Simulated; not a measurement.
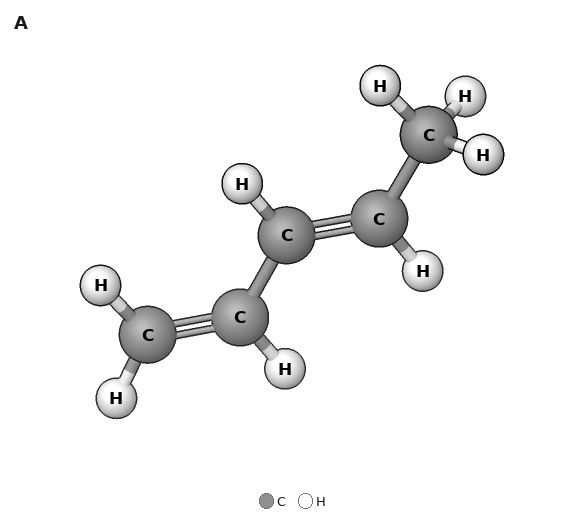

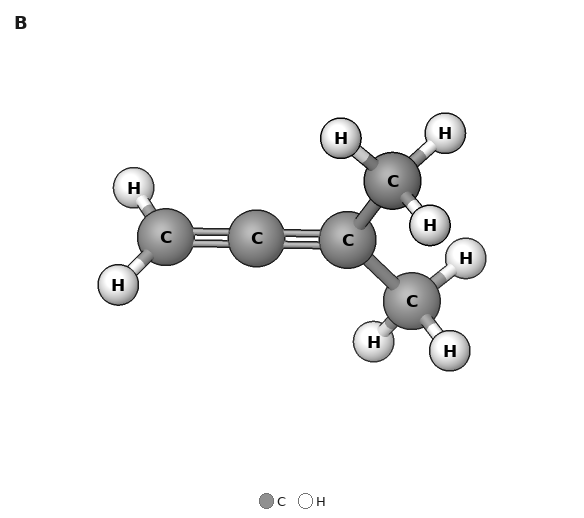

2 stationary structures of one formula. Geometries: PBE-D4/def2-SVP. Electronic energies: PBE-D4/def2-SVP, without zero-point energy. No frequency run is at hand to confirm each as a minimum. Each is one conformer, not always the lowest.

### How are they related?

They are constitutional isomers of C5H8: A `C=C/C=C/C`, B `C=C=C(C)C`.

### Which is lowest in energy, and by how much?

A is lowest; B lies 11.6 kcal/mol above it.

Of two timed runs behind this (inputs of 13 atoms), the shorter needed 8 s of wall time and the longer 9.5 s, on 4 threads of Arm Neoverse V1. The hosts were shared, and the program was a development build.
